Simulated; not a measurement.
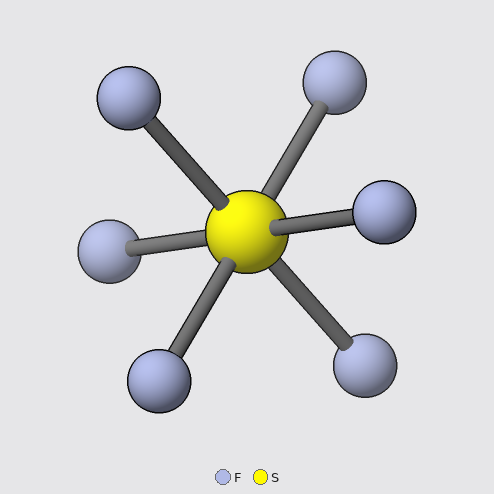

Computed geometry: PBE0-D4/def2-TZVP optimisation. No frequency run is at hand to confirm it as a minimum. Level of theory: RKS B3LYP-D4/def2-TZVPPD.

> Estimate the dispersion correction.

−24.1 kJ/mol.

The B3LYP-D4/def2-TZVPPD run behind this (7 atoms in its input) took 1.8 s of wall time on 11 threads of AMD EPYC 7R13. The host was shared, so the time is rough. The program was a development build.
